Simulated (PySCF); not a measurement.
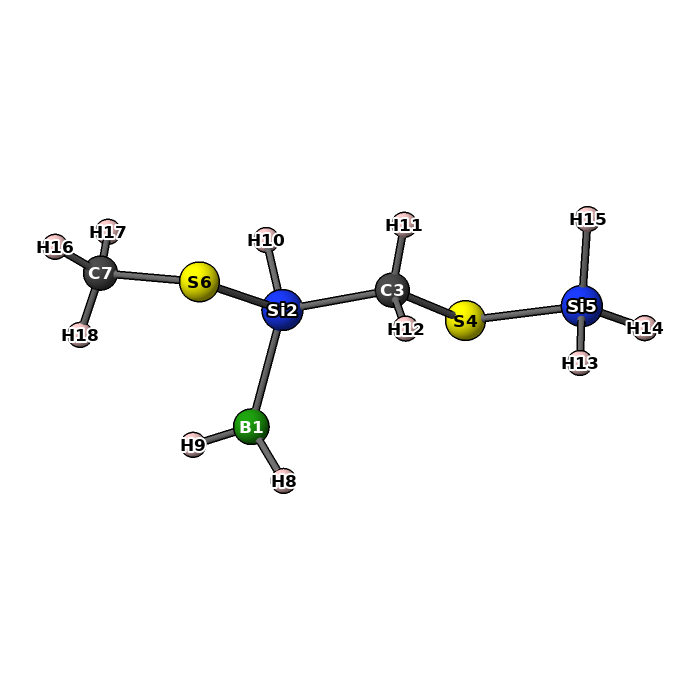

The questions are on isotropic NMR shieldings of the S atoms. The geometry was computed by an optimisation with GFN2-xTB. No frequency run is at hand to confirm it as a minimum. Method: GIAO PBE0/pcSseg-1 NMR shielding, non-relativistic, gas phase (PySCF 2.14.0).

List the isotropic NMR shieldings of the S atoms.

```
atom  σ (ppm)
  S4    727.0
  S6    730.8
```

The geometry is semi-empirical. Around B, Si such bond lengths and angles can be off by a tenth of an ångström or more and by several degrees, and values that hang on the shape move with them.

Time and hardware: the PBE0/pcSseg-1 NMR shielding run behind this (18 atoms in its input) took 74 s on one thread of Arm Neoverse N1, with a peak memory of 0.92 GiB. The host was shared with other jobs, which can slow a run.
